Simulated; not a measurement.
# Ga3AsP2 (zincblende [001] superlattice): a band-gap study from PBEsol to G0W0 at the band limit

Aim: a best estimate of the quasiparticle gap of Ga3AsP2 (zincblende [001] superlattice), with each correction and its cost laid out.

Calculated with an electronic-structure code; density functionals, hybrids, G0W0, plane waves, PAW.

## Step 1: The starting structure

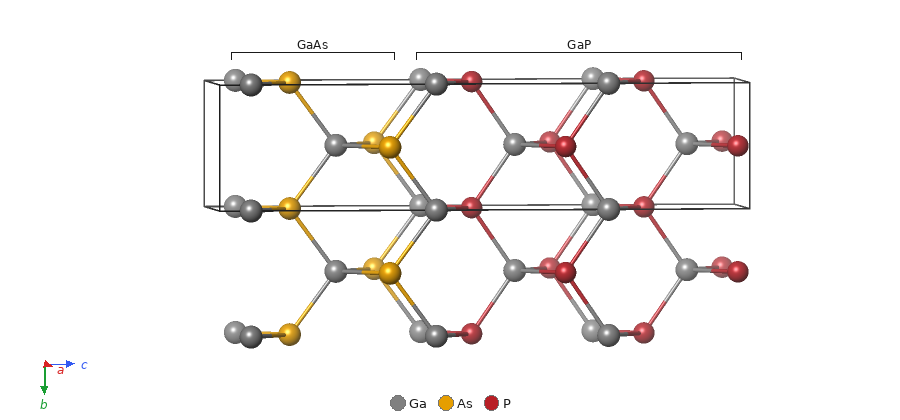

The cell as given, from the side, with the c axis across the page (gallium grey, arsenic orange, phosphorus red). 1×2×1 cells are drawn. Some periodic images of atoms are drawn too.

The cell holds 12 atoms: 6 Ga, 2 As and 4 P. Its edges and angles: a = 3.900 Å, b = 3.900 Å, c = 16.510 Å, α = 90.0°, β = 90.0°, γ = 90.0°. It derives from GaAs. Regions: GaAs, 4 atoms (2 Ga and 2 As); GaP, 8 atoms (4 Ga and 4 P). The structure's axis is c.

As a file:

```cif
data_structure
_symmetry_space_group_name_H-M 'P 1'
_symmetry_Int_Tables_number 1
_cell_length_a 3.9001
_cell_length_b 3.9001
_cell_length_c 16.5098
_cell_angle_alpha 90.000
_cell_angle_beta 90.000
_cell_angle_gamma 90.000
_cell_volume 251.13
loop_
_atom_site_label
_atom_site_type_symbol
_atom_site_fract_x
_atom_site_fract_y
_atom_site_fract_z
_atom_site_occupancy
Ga1 Ga 0.00000 0.00000 0.04068 1
As2 As 0.50000 0.00000 0.12817 1
Ga3 Ga 0.50000 0.50000 0.21554 1
As4 As 0.00000 0.50000 0.30290 1
Ga5 Ga 0.00000 0.00000 0.39039 1
P6 P 0.50000 0.00000 0.47166 1
Ga7 Ga 0.50000 0.50000 0.55303 1
P8 P 0.00000 0.50000 0.63428 1
Ga9 Ga 0.00000 0.00000 0.71554 1
P10 P 0.50000 0.00000 0.79679 1
Ga11 Ga 0.50000 0.50000 0.87804 1
P12 P 0.00000 0.50000 0.95941 1
```

The structure was relaxed with PBEsol. The runs that relaxed it are not among those shown.

## Step 2: PBEsol bands

Levels along a band path, at the cheap level, show where the edges lie and whether the meshes to come will hold them.

This step: DFT, PBEsol, plane waves, PAW; PAW set soft_1.

input.yaml

```yaml
crystal:
  lattice:
    - [3.9000961645, 0.0, 0.0]
    - [0.0, 3.9000961645, 0.0]
    - [0.0, 0.0, 16.5097913006]
  atoms:
    - { symbol: Ga, position: [0.0, 0.0, 0.0406770084] }
    - { symbol: As, position: [0.5, 0.0, 0.1281726223] }
    - { symbol: Ga, position: [0.5, 0.5, 0.215535208] }
    - { symbol: As, position: [0.0, 0.5, 0.3028977937] }
    - { symbol: Ga, position: [0.0, 0.0, 0.3903934076] }
    - { symbol: P, position: [0.5, 0.0, 0.4716572027] }
    - { symbol: Ga, position: [0.5, 0.5, 0.5530310174] }
    - { symbol: P, position: [0.0, 0.5, 0.6342792214] }
    - { symbol: Ga, position: [0.0, 0.0, 0.715535208] }
    - { symbol: P, position: [0.5, 0.0, 0.7967911945] }
    - { symbol: Ga, position: [0.5, 0.5, 0.8780393986] }
    - { symbol: P, position: [0.0, 0.5, 0.9594132133] }
kpoints:
  mp_grid: { grid: [6, 6, 2] }
  band_path:
    path:
      - [[0.0, 0.0, 0.0], [0.0, 0.5, 0.0], [0.5, 0.5, 0.0], [0.0, 0.0, 0.0], [0.0, 0.0, 0.5], [0.0, 0.5, 0.5], [0.5, 0.5, 0.5], [0.0, 0.0, 0.5]]
      - [[0.0, 0.5, 0.0], [0.0, 0.5, 0.5]]
      - [[0.5, 0.5, 0.0], [0.5, 0.5, 0.5]]
    npoints: 10
hamiltonian:
  xc: pbesol
  pseudopotentials: { kind: paw, paw: { folder: soft_1 }, xc_functional: pbe }
scf:
  occupations: { method: fermi_dirac, width: 0.02 }
  n_extra_bands: 8
output:
  eigenvalues: true
  write_density: true
  write_potential: true
  elf: true
  volumetric_format: npy
```

On the command line:

```console
dft run input.yaml --threads 2 --pin off --max-ram 73728MiB --backend cuda --events-out ev --progress --plain --runs-dir out --devices 1 --max-vram 13GiB
```

Numbers of over 12 decimals in the logs are rounded to 6 here.

What it wrote:

```text
scf.n_extra_bands = 8 over 64 filled bands (N_el = 128.0): the run solves 72 bands
GPUs: using 1 of 1 available (devices: 1).
Engine: dft, x86_64-unknown-linux-gnu
Pseudopotentials: kind: paw
Pseudopotential: Ga, paw, valence charge 13, recommended cutoff 420 eV (normal), soft_1/Ga.paw
Pseudopotential: As, paw, valence charge 15, recommended cutoff 420 eV (normal), soft_1/As.paw
Pseudopotential: P, paw, valence charge 5, recommended cutoff 420 eV (normal), soft_1/P.paw
Functional definition: PBEsol
  exchange = pbesol_x
  correlation = pbesol_c
device memory: the entry about to start is reckoned to put 4.1 GiB on a device that reports 24.8 GiB free (of which the cap on the GPU budget leaves the run 13.0 GiB)
GPU FFT provider: cuFFT
GPU libraries: cuBLAS 13.8.2, cuFFT 12.4.0, cuSOLVER 12.3.4
Crystal: 12 atoms, lattice volume = 251.126 Å³
Basis set: ecut = 420 eV, 4943 PW (Γ)
Bands: 72, of which v1, the nominal top of the filled ones, is band 64 counted from 1 (63 counted from 0)
Symmetry: 8 space group operations
Space group: P-4m2 (ITA 115), of the structure as read, at distance tolerance 6.3e-5 Å
k-points: 20 of 72
Non-local potential: Ga, projectors of the file, l = 0: 2, l = 1: 2, l = 2: 3, l = 3: 1
Non-local potential: As, projectors of the file, l = 0: 2, l = 1: 2, l = 2: 3, l = 3: 1
Non-local potential: P, projectors of the file, l = 0: 2, l = 1: 2, l = 2: 1
PAW form: soft (Blöchl's): semilocal exchange-correlation on the pseudo side does not see the compensation charge
PAW frozen core: Ga, regenerated for the run's functional, and the local potential with it (the file was generated under x = pbe(κ = 0.804, μ = 0.219515), c = pbe(β = 0.066725))
PAW frozen core: As, regenerated for the run's functional, and the local potential with it (the file was generated under x = pbe(κ = 0.804, μ = 0.219515), c = pbe(β = 0.066725))
PAW frozen core: P, regenerated for the run's functional, and the local potential with it (the file was generated under x = pbe(κ = 0.804, μ = 0.219515), c = pbe(β = 0.066725))
PAW one-centre angular grid: Ga, 590 points (default); XC on 64 Gauss nodes
PAW one-centre angular grid: As, 590 points (default); XC on 64 Gauss nodes
PAW one-centre angular grid: P, 110 points (default); XC on 64 Gauss nodes
Initial density: superposition of atomic densities (chi_scale 0.1, normalization cell, long waves kept (reshape's long-wave potential 0.70 eV rms))
Initial wavefunctions: pseudopotential atomic-orbital guess
GPU buffer pool allocated for 87480 grid points (all kernels)
GPU transforms: local potential and band sums: pruned to the plane-wave sphere, on 25×27×120
Functional: x = pbesol(κ = 0.804, μ = 0.123457), c = pbesol(β = 0.046)
SCF iter   1: F=—  HF=-35051.213273 eV  |F-HF|=—  |Δ(HF+E_count)|=         —  Δρ=4.52e-2  dr2=7.07e0  ethr=3.10e-3  ⟨swp⟩=7.5  Hψ=5911  notcnv=0
preconditioner: auto → Resta (q_TF=auto, 2.438 Å⁻¹)  ε∞=4.4  [insulator: Δε(μ)=0.270 eV  Ē_g=13.176 eV  σ=0.020 eV  W_gap=1.00  n_scr=68 (ndim 8)  ℏωp=24.4 eV  f_vac=0.000  D(μ)=0.01/eV (n_scr^D=0)  ε∞_Penn≈4.4]
SCF iter   2: F=—  HF=-35050.116830 eV  |F-HF|=—  |Δ(HF+E_count)|=    1.10e0  Δρ=2.56e-2  dr2=1.12e0  ethr=3.10e-3  ⟨swp⟩=3.0  Hψ=1939  notcnv=0  defer=51
SCF iter   3: F=—  HF=-35049.899782 eV  |F-HF|=—  |Δ(HF+E_count)|=   2.17e-1  Δρ=7.92e-3  dr2=2.02e-1  ethr=8.77e-4  ⟨swp⟩=2.0  Hψ=1823  notcnv=0  defer=58
SCF iter   4: F=—  HF=-35049.869317 eV  |F-HF|=—  |Δ(HF+E_count)|=   3.05e-2  Δρ=1.88e-3  dr2=1.25e-2  ethr=1.57e-4  ⟨swp⟩=3.5  Hψ=2855  notcnv=0  defer=58
SCF iter   5: F=—  HF=-35049.866874 eV  |F-HF|=—  |Δ(HF+E_count)|=   2.44e-3  Δρ=1.22e-3  dr2=2.95e-3  ethr=9.74e-6  ⟨swp⟩=2.5  Hψ=2888  notcnv=0  defer=60
SCF iter   6: F=—  HF=-35049.867985 eV  |F-HF|=—  |Δ(HF+E_count)|=   1.11e-3  Δρ=3.88e-4  dr2=4.42e-4  ethr=2.31e-6  ⟨swp⟩=2.0  Hψ=2523  notcnv=0  defer=60
SCF iter   7: F=—  HF=-35049.868109 eV  |F-HF|=—  |Δ(HF+E_count)|=   1.23e-4  Δρ=9.89e-5  dr2=2.78e-5  ethr=3.45e-7  ⟨swp⟩=2.0  Hψ=2660  notcnv=0  defer=60
SCF iter   8: F=—  HF=-35049.868493 eV  |F-HF|=—  |Δ(HF+E_count)|=   3.84e-4  Δρ=3.74e-5  dr2=2.17e-6  ethr=2.17e-8  ⟨swp⟩=2.0  Hψ=2702  notcnv=0  defer=60
SCF iter   9: F=—  HF=-35049.868500 eV  |F-HF|=—  |Δ(HF+E_count)|=   7.38e-6  Δρ=1.29e-5  dr2=3.67e-7  ethr=1.70e-9  ⟨swp⟩=2.0  Hψ=2460  notcnv=0  defer=60
SCF iter  10: F=-35049.868501 eV  HF=-35049.868501 eV  |F-HF|=4.44e-8  |Δ(HF+E_count)|=   3.83e-7  Δρ=4.15e-6  dr2=3.43e-8  ethr=7.81e-11  ⟨swp⟩=11.8  Hψ=5782  notcnv=0
SCF 1 converged in 10 iterations: F = -35049.868501 eV  dr2 = 3.43e-8
[...]
device memory: the entry about to start is reckoned to put 3.4 GiB on a device that reports 39.2 GiB free (of which the cap on the GPU budget leaves the run 13.0 GiB)
NSCF: frozen V_eff on 93 k-points
SCF converged after 10 iterations
Free energy (F): -35049.868501 eV
Harris-Foulkes:  -35049.868501 eV  (|F-HF|=4.44e-8)
Internal energy: -35049.868501 eV  (E = F + TS)
E sigma→0 (E₀):  -35049.868501 eV
Fermi energy:    8.007010 eV
--- Per-component energies (eV) ---
  E_band       = -886.994064
  E_kinetic    = 1142.899274
  E_local      = -16314.108311  (includes V_loc(G=0)·N_el)
  E_nonlocal   = -1204.906833
  E_hartree    = 9460.674401
  E_xc         = -806.413142
  E_vxc        = -729.204137  (∫ρ·V_xc dr)
  E_paw        = -17829.306113  (= ΣΔE_a)
  E_vpaw       = -2703.033897  (= ΣTr[D̂ρ^β])
  E_aug_tail   = -0.001268  (compensation charges beyond the density's cutoff)
  E_ewald      = -9506.001628
  E_core_change = 7.295120  (= ΣΔE_core)
  E_smearing   = -0.000000  (= −TS)
  E_closure    = 0.000000  (closes the sum)
  Σ components = -35049.868501   (vs F -35049.868501, Δ=0.00e0)
--- Band table (eV; the first three rows and the last of 20) ---
  k-point 0: bands = [... 60 lower, 6.3495, 7.3256, 7.3820, 7.3820, 8.6350, 8.6786, 8.7300, 8.8966, ... 4 higher]
  k-point 1: bands = [... 60 lower, 6.8515, 6.8515, 7.1777, 7.1777, 8.6448, 8.6562, 9.1562, 9.2735, ... 4 higher]
  k-point 2: bands = [... 60 lower, 6.4318, 6.5189, 6.6406, 7.2838, 8.9911, 9.4071, 9.6017, 9.6766, ... 4 higher]
  k-point 19: bands = [... 60 lower, 4.3681, 4.4156, 4.4676, 4.4676, 9.2452, 9.2452, 9.4115, 9.4115, ... 4 higher]
```

Run time: 7.5 s. Hardware: 1 × NVIDIA H100 80GB HBM3 (shared by 6 runs) with 2 threads of AMD EPYC 7R13 (Zen 3), shared host; peak memory 1.1 GiB.

Numbers from this step:

* filled bands: 64
* gap: 1.253 eV
* valence top at: Γ
* conduction bottom at: Γ
* least direct gap: 1.253 eV

The gap is direct, at Γ.

The electronic bands at the labelled points (eV, zero at the top of the highest nominally filled band):

```
    point  band 61  band 62  band 63  band 64  band 65  band 66  band 67  band 68
        Γ    -1.03    -0.06     0.00     0.00     1.25     1.30     1.35     1.51
        X    -1.43    -1.42    -0.84    -0.82     1.85     1.85     1.92     1.92
        M    -2.76    -2.76    -2.75    -2.75     1.40     1.40     1.62     1.62
        Γ    -1.03    -0.06     0.00     0.00     1.25     1.30     1.35     1.51
        Z    -0.53    -0.53    -0.20    -0.20     1.26     1.27     1.77     1.89
        R    -1.19    -1.19    -0.84    -0.82     1.30     1.30     2.56     2.57
        A    -3.01    -2.97    -2.91    -2.91     1.86     1.86     2.03     2.03
        Z    -0.53    -0.53    -0.20    -0.20     1.26     1.27     1.77     1.89
jump to X    -1.43    -1.42    -0.84    -0.82     1.85     1.85     1.92     1.92
        R    -1.19    -1.19    -0.84    -0.82     1.30     1.30     2.56     2.57
jump to M    -2.76    -2.76    -2.75    -2.75     1.40     1.40     1.62     1.62
        A    -3.01    -2.97    -2.91    -2.91     1.86     1.86     2.03     2.03
```

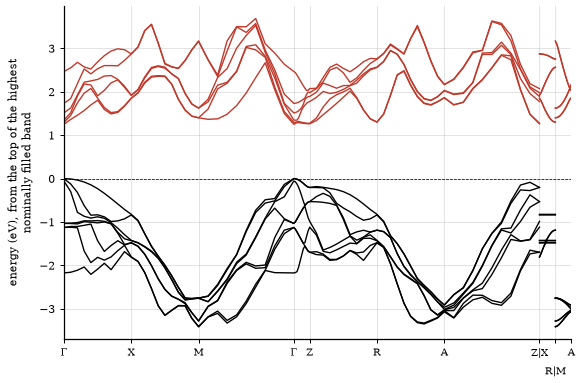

Electronic bands along the path; lines of filled and empty bands in two colours.

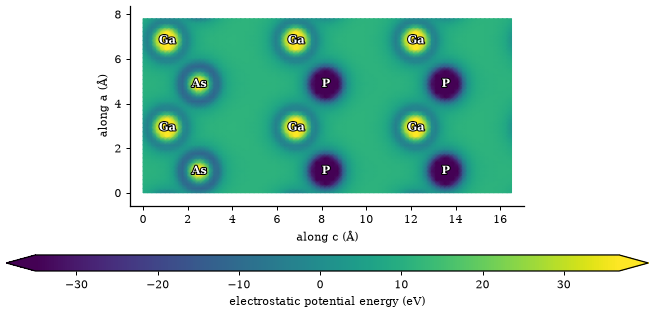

Electrostatic potential energy in the ca plane at fractional y = 0.000, with atoms of Ga and As and P within 0.2 Å of it. With pseudopotentials it is smooth inside the atoms' cores, unlike the true potential. The map starts off the cell's origin, so that atoms lie inside it.

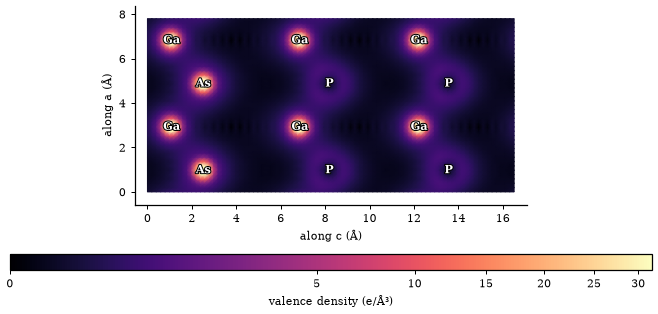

Valence density in the ca plane at fractional y = 0.000, with atoms of Ga and As and P within 0.2 Å of it. It is the smooth field of the valence electrons, not physical close to the nuclei. The map starts off the cell's origin, so that atoms lie inside it. The colour scale is stretched toward low values.

## Step 3: PBEsol+SOC

Spin-orbit coupling can split or shift the edges; a non-collinear run measures by how much.

This step: DFT, PBEsol with spin-orbit coupling, plane waves, PAW; PAW set soft_1.

input.yaml: that of step 2 with these lines changed.

```diff
@@ -22,17 +22,19 @@
     path:
-      - [[0.0, 0.0, 0.0], [0.0, 0.5, 0.0], [0.5, 0.5, 0.0], [0.0, 0.0, 0.0], [0.0, 0.0, 0.5], [0.0, 0.5, 0.5], [0.5, 0.5, 0.5], [0.0, 0.0, 0.5]]
-      - [[0.0, 0.5, 0.0], [0.0, 0.5, 0.5]]
-      - [[0.5, 0.5, 0.0], [0.5, 0.5, 0.5]]
-    npoints: 10
+      - [0.0, 0.0, 0.0]
+      - [0.0, 0.5, 0.0]
+      - [0.5, 0.5, 0.0]
+      - [0.0, 0.0, 0.5]
+      - [0.0, 0.5, 0.5]
+      - [0.5, 0.5, 0.5]
+    npoints: 1
 hamiltonian:
   xc: pbesol
-  pseudopotentials: { kind: paw, paw: { folder: soft_1 }, xc_functional: pbe }
+  pseudopotentials: { kind: paw_fr, paw: { folder: soft_1 }, xc_functional: pbe }
 scf:
   occupations: { method: fermi_dirac, width: 0.02 }
-  n_extra_bands: 8
+  n_extra_bands: 16
+magnetization:
+  noncollinear: true
+  spin_orbit: true
 output:
   eigenvalues: true
-  write_density: true
-  write_potential: true
-  elf: true
-  volumetric_format: npy
```

What it wrote:

```text
[...]
GPUs: using 1 of 1 available (devices: 1).
[...]
non-collinear run that drives no moment, with spin-orbit: no starting moment large enough to seed its density (crystal.atoms[].spin), no starting occupations that ask for one, no magnetisation constraint and no magnetic field, so the semilocal B_xc is pinned to zero
[...]
GPU FFT provider: cuFFT
[...]
k-point 0: bands = [... 124 lower, 7.4052, 7.4052, 7.4522, 7.4522, 8.6356, 8.6356, 8.6782, 8.6782, ... 12 higher]
  k-point 1: bands = [... 124 lower, 7.1112, 7.1112, 7.2504, 7.2504, 8.6445, 8.6445, 8.6557, 8.6557, ... 12 higher]
  k-point 2: bands = [... 124 lower, 6.6349, 6.6461, 7.2874, 7.2925, 8.9902, 8.9912, 9.4062, 9.4063, ... 12 higher]
  k-point 19: bands = [... 124 lower, 4.4669, 4.4669, 4.4852, 4.4852, 9.2324, 9.2324, 9.2570, 9.2570, ... 12 higher]
[key lines of the parts left out:]
SCF converged after 11 iterations
Magnetization: |M| = 0.0000 μB,  M = (+0.0000, +0.0000, +0.0000) μB
Free energy (F): -35050.578890 eV
Fermi energy:    8.035706 eV
```

Elapsed: 7.9 s, on 1 × NVIDIA H100 80GB HBM3 (shared by 6 runs) with 2 threads; peak memory 1.2 GiB.

Numbers from this step:

- gap: 1.183 eV
- valence top at: Γ
- conduction bottom at: Γ
- least direct gap: 1.183 eV

The gap stands −0.07 eV against PBEsol.

## Step 4: HSE06

The screened hybrid is the usual rung above semilocal functionals: a quarter of exact exchange, cut off beyond a few ångström.

This step: DFT, HSE06, plane waves, PAW; PAW set soft_1.

input.yaml: that of step 3 with these lines changed.

```diff
@@ -19,3 +19,3 @@
 kpoints:
-  mp_grid: { grid: [6, 6, 2] }
+  mp_grid: { grid: [4, 4, 2] }
   band_path:
@@ -30,10 +30,7 @@
 hamiltonian:
-  xc: pbesol
-  pseudopotentials: { kind: paw_fr, paw: { folder: soft_1 }, xc_functional: pbe }
+  xc: hse06
+  pseudopotentials: { kind: paw, paw: { folder: soft_1 } }
 scf:
-  occupations: { method: fermi_dirac, width: 0.02 }
-  n_extra_bands: 16
-magnetization:
-  noncollinear: true
-  spin_orbit: true
+  occupations: { method: fixed }
+  n_extra_bands: 8
 output:
```

What it wrote:

```text
[...]
GPUs: using 1 of 1 available (devices: 1).
[...]
davidson cushion auto → on  (no smearing: the cushion is to keep the highest requested band from converging to the state above it; pin scf.eigensolver.cushion to override)
[...]
GPU FFT provider: cuFFT
GPU libraries: cuBLAS 13.8.2, cuFFT 12.4.0, cuSOLVER 12.3.4
Crystal: 12 atoms, lattice volume = 251.126 Å³
Basis set: ecut = 420 eV, 4943 PW (Γ)
[...]
E sigma→0 (E₀):  -35445.341836 eV
Fermi energy:    7.069788 eV
[...]
--- Band table (eV; the first three rows and the last of 12) ---
  k-point 0: bands = [... 60 lower, 5.9675, 7.0221, 7.0698, 7.0698, 9.1282, 9.2121, 9.3632, 9.3853, ... 4 higher]
  k-point 1: bands = [... 60 lower, 6.4913, 6.4913, 6.8724, 6.8724, 9.1097, 9.1246, 9.6729, 9.7890, ... 4 higher]
  k-point 2: bands = [... 60 lower, 6.0213, 6.1591, 6.2088, 6.8269, 9.7310, 9.8177, 9.8732, 10.2198, ... 4 higher]
  k-point 11: bands = [... 60 lower, 3.8410, 3.8984, 3.9674, 3.9674, 9.6976, 9.6976, 9.8640, 9.8640, ... 4 higher]
[key lines of the parts left out:]
Free energy (F): -35445.341836 eV
```

The job ended after 56 s (1 × NVIDIA H100 80GB HBM3 (shared by 6 runs) with 2 threads; peak memory 1.9 GiB; 83 s of CPU time).

Numbers from this step:

```
gap                  : 2.040 eV
valence top at       : Γ
conduction bottom at : Z
least direct gap     : 2.058 eV
```

The gap stands +0.79 eV against PBEsol, and the conduction bottom moves to (0.000, 0.000, 0.500).

## Step 5: G0W0, 4×4×2 mesh, 265 empty bands, screening to 60 eV, PAW set soft_1 files

Now the one-shot GW correction: screening in the RPA, then the self-energy of the levels asked for. This step takes PAW set soft_1 files.

This step: G0W0 on PBEsol, plane waves, PAW; PAW set soft_1.

input.yaml: that of step 4 with these lines changed.

```diff
@@ -20,18 +20,12 @@
   mp_grid: { grid: [4, 4, 2] }
-  band_path:
-    path:
-      - [0.0, 0.0, 0.0]
-      - [0.0, 0.5, 0.0]
-      - [0.5, 0.5, 0.0]
-      - [0.0, 0.0, 0.5]
-      - [0.0, 0.5, 0.5]
-      - [0.5, 0.5, 0.5]
-    npoints: 1
 hamiltonian:
-  xc: hse06
-  pseudopotentials: { kind: paw, paw: { folder: soft_1 } }
+  xc: pbesol
+  pseudopotentials: { kind: paw, paw: { folder: soft_1 }, xc_functional: pbe }
 scf:
   occupations: { method: fixed }
-  n_extra_bands: 8
-output:
-  eigenvalues: true
+gw:
+  n_empty_bands: 265
+  ecut_chi: 60
+  qp_bands: [v4, c4]
+  qp_kpoints: band_edges
+  screening: { model: contour_deformation }
```

What it wrote:

```text
GPUs: using 1 of 1 available (devices: 1).
[...]
GPU FFT provider: cuFFT
GPU libraries: cuBLAS 13.8.2, cuFFT 12.4.0, cuSOLVER 12.3.4
Crystal: 12 atoms, lattice volume = 251.126 Å³
Basis set: ecut = 420 eV, 4943 PW (Γ)
Bands: 77, of which v1, the nominal top of the filled ones, is band 64 counted from 1 (63 counted from 0)
Symmetry: 8 space group operations
[...]
k-points: 12 of 32
[...]
0    68      8.9017    -7.3421    -3.7098   -11.4150  0.7847     9.2666     9.2647  root
[...]
11    65      9.2506    -7.2471    -3.6374   -11.1655  0.7870     9.5327     9.5316  root
    11    66      9.2506    -7.2471    -3.6374   -11.1655  0.7870     9.5327     9.5316  root
    11    67      9.4163    -7.1547    -3.6741   -11.0877  0.7868     9.6763     9.6753  root
    11    68      9.4163    -7.1547    -3.6741   -11.0877  0.7868     9.6763     9.6753  root
[key lines of the parts left out:]
SCF converged after 11 iterations
Free energy (F): -35049.594392 eV
Fermi energy:    7.397879 eV
```

Wall time 22 s (1 × NVIDIA H100 80GB HBM3 (shared by 6 runs) with 2 threads); peak memory 1.6 GiB; 29 s of CPU time.

Numbers from this step:

```yaml
bands_summed: 329
rpa_eps_infinity_on_this_mesh_eigenvalues: 12.80, 16.87, 16.87
plane_waves_in_the_screening_matrix: 289
g0w0_gap_on_the_mesh: 1.709 eV
k_of_the_valence_top: 0, 0, 0
k_of_the_conduction_bottom: 0, 0, -0.5
starting_gap_on_the_mesh: 1.246 eV
least_direct_g0w0_gap_on_the_computed_points: 1.713 eV
```

The gap on the mesh goes from 1.25 eV to 1.71 eV, a correction of +0.46 eV. Between the two edge states, bare exchange in place of the xc potential would open the gap by 5.63 eV, and correlation takes back 5.19 eV.

[end of part 1 of 2]

[Paths, hosts, dates, memory and timing lines, banners, echoed tables and standing remarks are left out of the program output.]

[Logs are printed without paths, hosts, clocks, repeated set-up lines and the standing remarks that a program may print on its own settings, such as how far it seeks lower states.]

[Runs of the session that timed out or met a known fault of the program may be left out.]

[Cells called generated may have been cut or substituted from an entry of the Crystallography Open Database or the Materials Project.]

[Hosts, paths, dates, database ids (printed as entryN), source tags and the programs' standing remarks are cut or masked in the printed files.]
